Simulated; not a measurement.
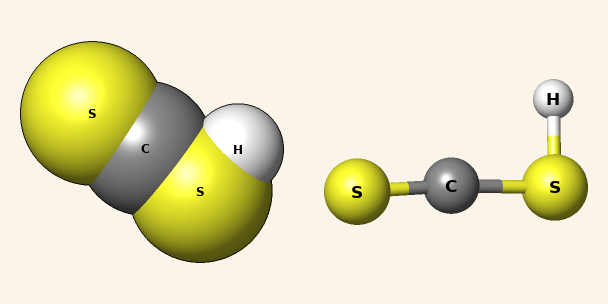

Figure made from data computed with an electronic-structure code.

Both panels show the same species.

Charge +1, singlet.

Count the atoms of each element.

Answer. CHS2(+), 4 atoms: 1 carbon, 1 hydrogen and 2 sulfur.

How many bonds of each kind are drawn?

Answer. 2 C–S, 1 S–H. Sticks follow a distance rule.

The PBE0-D4/def2-TZVP run behind this (4 atoms in its input) took 13 s (wall time) on 2 threads of Intel Xeon Platinum 8259CL. The host was shared with other jobs. The program was a development build.
